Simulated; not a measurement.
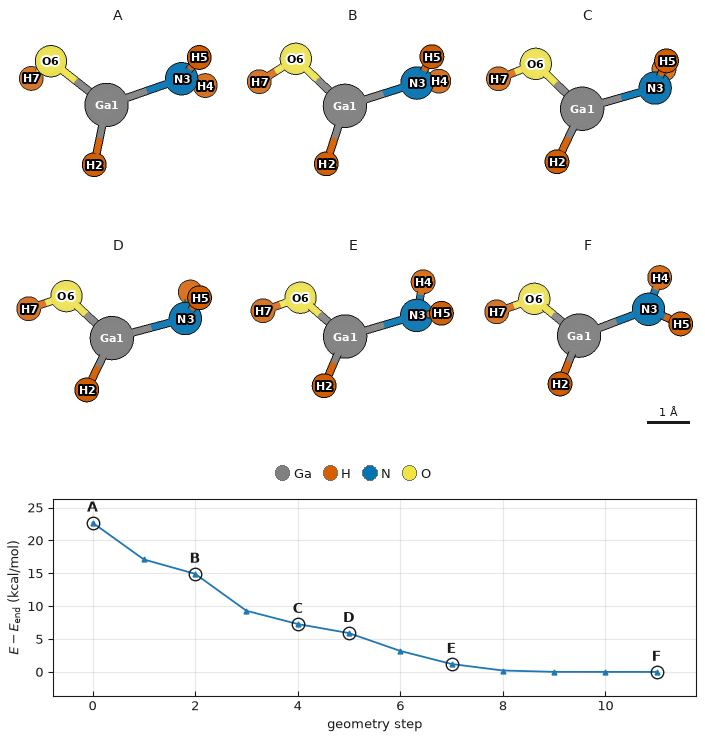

Frames of a relaxation of GaNH4O, marked on the history of the run. A ball-and-stick model, seen at a tilt.

The run prepares the start of a later molecular dynamics calculation, from a guessed geometry.

Theory: RKS r2SCAN-D4/def2-SVP. (no spin polarisation; force threshold 0.02 eV/Å; at most 40 steps)

What happens along the run?

H4 moves most after the best rigid fit: 1.04 Å. Largest moves by element: H 1.04 Å, O 0.71 Å, N 0.08 Å, Ga 0.06 Å. Among the contacts that change: Ga1–N3 1.930 → 1.801 Å, N3–H4 1.060 → 1.014 Å, O6–H7 1.010 → 0.964 Å, Ga1–H2 1.570 → 1.550 Å. Bond angles that change, for instance: N3–Ga1–O6 120.0° → 111.5°, H4–N3–H5 120.0° → 112.2°, Ga1–N3–H5 120.0° → 125.1°. Among other motions, groups turn about Ga1–N3 by about 90°, Ga1–O6 by about 65°. The energy falls by 22.7 kcal/mol in 11 geometry steps. Largest force component: 2 eV/Å at the start, 0.004 eV/Å at the end. The run took 27 s on 2 threads of Arm Neoverse V1, on a shared host, peak memory 0.12 GiB. From step 0 to 2: O6 moves most (0.38 Å), energy −7.79 kcal/mol. From step 2 to 4: H4 moves most (0.39 Å), energy −7.64 kcal/mol. From step 4 to 5: H4 moves most (0.20 Å), energy −1.38 kcal/mol. From step 5 to 7: H5 moves most (0.40 Å), energy −4.70 kcal/mol. From step 7 to 11: H5 moves most (0.31 Å), energy −1.21 kcal/mol.
